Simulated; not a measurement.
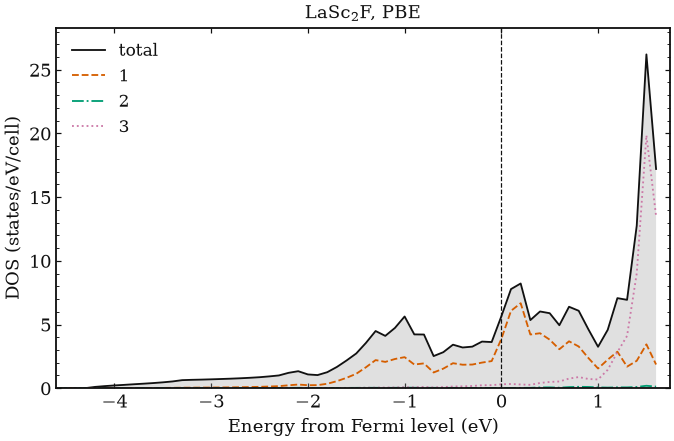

Density of states. Energies are counted from the Fermi level. The partial curves are projected on Löwdin-orthogonalised atomic shells.

Calculation on LaSc2F, space group I4/mmm (No. 139), 4 atoms in the cell.

Method: DFT PBE, scalar-relativistic, plane waves, PAW, no spin polarisation, 16×16×16 k mesh, 420 eV cutoff, Gaussian smearing of 0.1 eV.

Assign each number in the legend. The candidates: F 2p, La 4f, Sc 3d.

Answer. 1 is Sc 3d; 2 is F 2p; 3 is La 4f.

Metal or insulator, and how many states lie at the Fermi level?

Answer. It is a metal. The density of states at the Fermi level isn't well fixed here: it changes fast, and within 0.3 eV it runs from 3.3 to 8.2 per eV and cell.

The structure is an invented one, so it need not be a known or stable phase. The run has no spin polarisation, and a density of states this high at the Fermi level may favour a magnetic state.

The PBE single point behind this (4 atoms in its input) took 3.4 min on one thread of Arm Neoverse V1, with a peak memory of 1.3 GiB. The host was shared, and the program was a development build.
